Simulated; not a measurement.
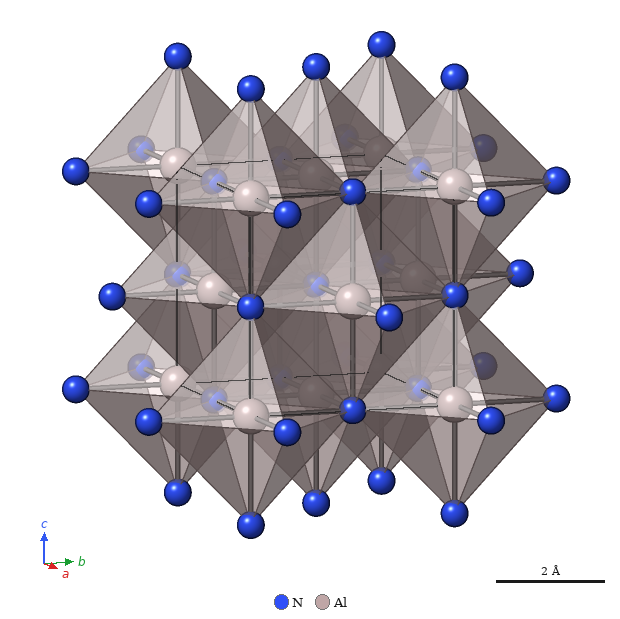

Drawn in the polyhedral manner and seen slightly off an axis. Atoms at the boundary of the drawn cell (a repeat of the simulation cell) (the box) are drawn once for each face, edge or corner they touch. Some atoms of the next cells are drawn as well.

AlN, a = 4.04 Å, b = 4.04 Å, c = 4.12 Å, α = 90.00°, β = 90.00°, γ = 90.00°.

Theory: DFT, r2SCAN, plane waves, PAW. Numerical settings: a cutoff energy of 500 eV, k-points about 0.27 Å⁻¹ apart, no spin polarisation.

> What is the band gap, if any?

An insulator at this level, with a gap of 5.17 eV, indirect; the smallest direct gap is 6.13 eV.

> What is the clamped-ion dielectric constant?

ε∞ averages 4.8.

The model was built from a structure type filled with these elements by a generator (whether the compound takes this form wasn't checked). The cell was then strained or its atoms displaced on purpose. The program was used for an electronic-structure calculation on it.

Time and hardware: the run behind this (2 atoms in its input) needed 34 s of wall time on 2 threads of AMD EPYC 7R13 (Zen 3), with a peak memory of 0.88 GiB. The host was shared, and the program was a development build.
